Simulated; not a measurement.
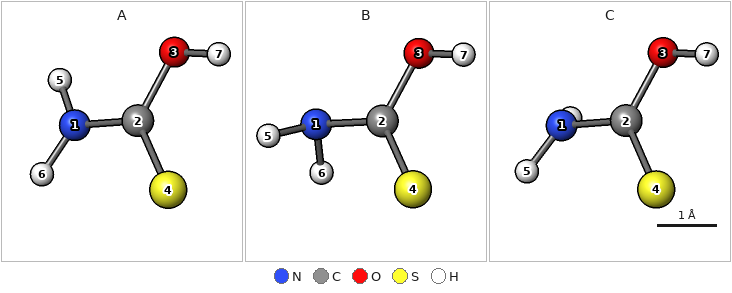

3 geometries from a converged minimum-energy path of CH3NOS, shuffled. A ball-and-stick model, seen at a tilt.

Theory: RKS PBE0-D4/def2-SVP. Run with 9 movable images; climbing image; force threshold 0.03 eV/Å; iteration limit 58; starting path by image-dependent pair potential.

Which frame is the transition state?

B. In order along the path, whose images run from 0 to 10: C (image 2, +0.28 eV), B (image 5, +0.81 eV), A (image 10, 0.00 eV). The motion is a rotation about the N1–C2 bond by about 180°. No bond forms or breaks between the ends. Among the angles between lasting bonds that change up to the highest image: H5–N1–H6 120.5° → 104.4°, C2–N1–H6 120.6° → 108.0°.

Time and hardware: of two timed runs behind this, the shorter needed 66 s of wall time and the longer 4.5 min, on one thread of Arm Neoverse V1. The hosts were shared, so the times are rough. The program was a development build.
